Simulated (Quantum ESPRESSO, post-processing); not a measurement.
# KZnF3 (cubic perovskite type): gap and tunnelling decay against the lattice constant, part 4 of 4

Aim: the equilibrium lattice constant of KZnF3 (cubic perovskite type), and how gap and tunnelling decay along [001] change around it.

Quantum ESPRESSO 7.5; plane-wave DFT, PBE, GBRV ultrasoft pseudopotentials.

So far. Step 6 (Self-consistent run, a = 4.18 Å): The run needed 10 iterations to bring the estimated error under 1e-09 Ry.

### Step 10. Self-consistent run, a = 4.431 Å

Contents of a4.scf.in:

```
&control
  prefix = 'a4.scf'
  outdir = './out'
  pseudo_dir = './pseudo'
  calculation = 'scf'
  tprnfor = .true.
/
&system
  ibrav = 0
  nat = 5
  ntyp = 3
  ecutwfc = 40
  ecutrho = 200
  occupations = 'fixed'
  nbnd = 29
/
&electrons
  conv_thr = 1e-09
  mixing_beta = 0.6
  electron_maxstep = 120
/
ATOMIC_SPECIES
  K   39.0983  k_pbe_v1.4.uspp.F.UPF
  F   18.9984  f_pbe_v1.4.uspp.F.UPF
  Zn  65.3800  zn_pbe_v1.uspp.F.UPF
CELL_PARAMETERS angstrom
  4.43100000000000 0.00000000000000 0.00000000000000
  0.00000000000000 4.43100000000000 0.00000000000000
  0.00000000000000 0.00000000000000 4.43100000000000
ATOMIC_POSITIONS crystal
  K   0.000000000000 0.000000000000 0.000000000000
  F   0.500000000000 0.500000000000 0.000000000000
  Zn  0.500000000000 0.500000000000 0.500000000000
  F   0.500000000000 0.000000000000 0.500000000000
  F   0.000000000000 0.500000000000 0.500000000000
K_POINTS automatic
  6 6 6 0 0 0
```

On the command line:

```
OMP_NUM_THREADS=1 mpirun -n 2 pw.x -nk 2 -in a4.scf.in > a4.scf.out
```

The log of the run:

```text
[banner, memory and clock lines left out]
Program PWSCF v.7.5 starts
[...]
Message from routine setup:
[...]
number of electrons       =        50.00
     number of Kohn-Sham states=           29
     kinetic-energy cutoff     =      40.0000  Ry
     charge density cutoff     =     200.0000  Ry
[...]
number of k points=    20
[...]
Dense  grid:    28113 G-vectors     FFT dimensions: (  40,  40,  40)
[...]
Starting wfcs are   33 randomized atomic wfcs
[...]
estimated scf accuracy    <       0.94111024 Ry
[...]
estimated scf accuracy    <       0.86977268 Ry
[...]
estimated scf accuracy    <       0.01440876 Ry
[...]
estimated scf accuracy    <       0.00792771 Ry
[...]
estimated scf accuracy    <       0.00098539 Ry
[...]
estimated scf accuracy    <       0.00011657 Ry
[...]
estimated scf accuracy    <       0.00000739 Ry
[...]
estimated scf accuracy    <       0.00000007 Ry
[...]
estimated scf accuracy    <       0.00000002 Ry
[...]
highest occupied, lowest unoccupied level (ev):     1.2406    4.3658
!    total energy              =    -664.81189306 Ry
     estimated scf accuracy    <          5.4E-11 Ry
[...]
one-electron contribution =    -598.45345161 Ry
     hartree contribution      =     316.61644645 Ry
     xc contribution           =     -79.32708411 Ry
     ewald contribution        =    -303.64780379 Ry
     convergence has been achieved in  10 iterations
[...]
Total force =     0.000000     Total SCF correction =     0.000000
[...]
```

Run time: 17 s. Hardware: 2 MPI ranks of Intel Xeon Platinum 8259CL at 2.50GHz (Skylake/Cascade Lake), shared host; peak memory 0.26 GiB; 33 s of CPU time.

This step gave:

| Quantity | Value |
| --- | --- |
| free energy | -9045.2266 eV |
| valence top, on the run's zero | 1.241 eV |
| conduction bottom, on the run's zero | 4.366 eV |
| gap by band count | 3.125 eV |

### Step 11. Complex bands with pwcond.x, a = 4.431 Å

Contents of a4.cbs.in:

```
&inputcond
  outdir = './out'
  prefixl = 'a4.scf'
  band_file = 'a4.cbs'
  ikind = 0
  ewind = 4.0
  epsproj = 1e-05
  nz1 = 7
  energy0 = 9.45
  denergy = -0.35
/
3
  0.00000000 0.00000000 1.00000000
  0.50000000 0.00000000 1.00000000
  0.50000000 0.50000000 1.00000000
31
```

On the command line:

```
OMP_NUM_THREADS=1 mpirun -n 2 pwcond.x -in a4.cbs.in > a4.cbs.out
```

The log of the run:

```text
[banner, memory and clock lines left out]
Program PWCOND v.7.5 starts
[citation notice left out]

[...]
./out/a4.scf.save/

     IMPORTANT: XC functional enforced from input :
     Exchange-correlation= PBE
                           (   1   4   3   4   0   0   0)
     Any further DFT definition will be discarded
     Please, verify this is what you really want

     Reading collected, re-writing distributed wavefunctions

===== INPUT FILE containing the left lead =====

     GEOMETRY:

     lattice parameter (alat)  =       8.3734  a.u.
[...]
---  ie =         30  ik =          3
 Nchannels of the left tip =            1
 Right moving states:
   k1(2pi/a)   k2(2pi/a)   E-Ef (eV)
   0.2430108  -0.0000000  -0.7000000
 Left moving states:
   k1(2pi/a)   k2(2pi/a)   E-Ef (eV)
  -0.2430108  -0.0000000  -0.7000000

---  E-Ef =   -1.0500000  k =    0.5000000   0.5000000
---  ie =         31  ik =          3
 Nchannels of the left tip =            2
 Right moving states:
   k1(2pi/a)   k2(2pi/a)   E-Ef (eV)
   0.1781380  -0.0000000  -1.0500000
   0.4310832   0.0000000  -1.0500000
 Left moving states:
   k1(2pi/a)   k2(2pi/a)   E-Ef (eV)
  -0.1781380  -0.0000000  -1.0500000
  -0.4310832  -0.0000000  -1.0500000

[...]
```

The job ended after 2.9 min (2 MPI ranks; peak memory 0.18 GiB; 5.9 min of CPU time).

Read from the output:

- peak of the smallest κ at the zone centre: 0.388 Å⁻¹

K across = (0, 0) in the cell's reciprocal vectors; values within 0.0025 1/Å of each other count once, columns are sorted by size at each energy, a dash where no further value was kept. The Im kz of the slowest decaying states by energy, zero at the highest filled level of the SCF mesh:

```csv
energy (eV),decay 1 (Å⁻¹),decay 2 (Å⁻¹),decay 3 (Å⁻¹)
-1.05,0.581,0.725,0.746
-0.35,0.24,0.539,0.705
0.00,0.336,0.681,0.848
0.70,0.388,0.801,0.977
1.40,0.37,0.853,0.923
2.10,0.31,0.876,0.885
3.15,0.833,0.88,1.03
3.85,0.793,0.868,0.994
4.55,0.748,0.847,0.958
5.25,0.697,0.816,0.917
6.30,0.202,0.602,0.752
7.00,0.205,0.524,0.694
7.70,0.129,0.423,0.619
8.75,0.438,0.569,1.01
9.45,0.108,0.14,0.305
```

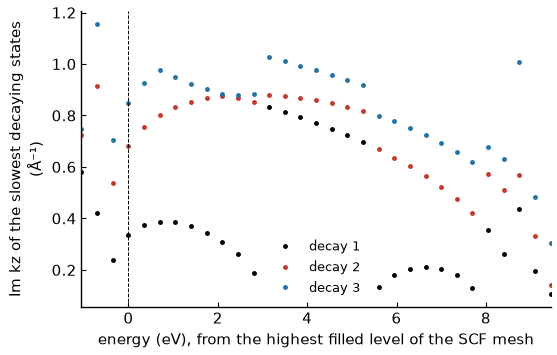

Im kz of the slowest decaying states against energy.

### Step 12. The series side by side

Energy, gap and decay by lattice constant:

```csv
a (Å),energy over the lowest (eV a cell),gap on the mesh (eV),slowest κ at mid-gap (1/Å),at k across,peak of κ at the zone centre (1/Å)
3.930,0.373,4.10,0.445,the zone centre,-
4.055,0.031,3.84,0.423,the zone centre,-
4.180,0.000,3.60,0.403,the zone centre,-
4.306,0.195,3.37,0.381,the zone centre,0.423
4.431,0.547,3.13,0.358,the zone centre,0.388
```

### Step 13. The arithmetic

Through 10 Å of barrier T ∝ exp(−2κd) is exp(−20 × 0.445) = 0.00014 at a = 3.930 Å and exp(−20 × 0.358) = 0.00078 at 4.431 Å, interfaces aside.

### Step 14. Summary of results

```yaml
lattice_constant_of_least_energy: 4.131 Å
at_a_3p930_a_gap_slowest_decay_at_mid_gap: 4.10 eV, 0.445 1/Å
at_a_4p055_a_gap_slowest_decay_at_mid_gap: 3.84 eV, 0.423 1/Å
at_a_4p180_a_gap_slowest_decay_at_mid_gap: 3.60 eV, 0.403 1/Å
at_a_4p306_a_gap_slowest_decay_at_mid_gap: 3.37 eV, 0.381 1/Å
at_a_4p431_a_gap_slowest_decay_at_mid_gap: 3.13 eV, 0.358 1/Å
```

What this shows: At a = 4.180 Å, the point nearest the energy minimum, the gap is 3.60 eV and the slowest state decays with κ = 0.403 1/Å at mid-gap (PBE, GBRV ultrasoft). A third-order Birch-Murnaghan fit puts the least energy at a = 4.131 Å. As the lattice grows from 3.93 to 4.43 Å the gap falls (4.10 to 3.13 eV) and the slowest decay at mid-gap falls (0.445 to 0.358 1/Å). Of the three points across the current, the slowest decay belongs to the zone centre throughout. In a two-band model κ at mid-gap is 0.5123 √(m* E_g/4) with m* in electron masses; the values here ask for m* of 0.63 to 0.73, while κ/E_g runs from 0.108 to 0.115 1/(Å eV). κ at mid-gap is interpolated between grid points. Where the gap is indirect this mass is a fitting number, not a band mass. The cubic structure is imposed; its stability was not tested, and many such compounds tilt or take other structures. Only three points across the current were solved, and the gap is that of the SCF mesh. A semilocal gap is too small, and so are decay constants deep inside it.

[Logs are printed without paths, hosts, clocks, repeated set-up lines and the standing remarks that a program may print on its own settings, such as how far it seeks lower states.]

[Hosts, paths, dates, database ids (printed as entryN), source tags and the programs' standing remarks are cut or masked in the printed files.]

[Maps of the electrostatic potential energy from the unnamed code leave out the sawtooth potential of an applied field or a dipole correction, so their vacuum need not be flat; planar profiles and work functions include it.]
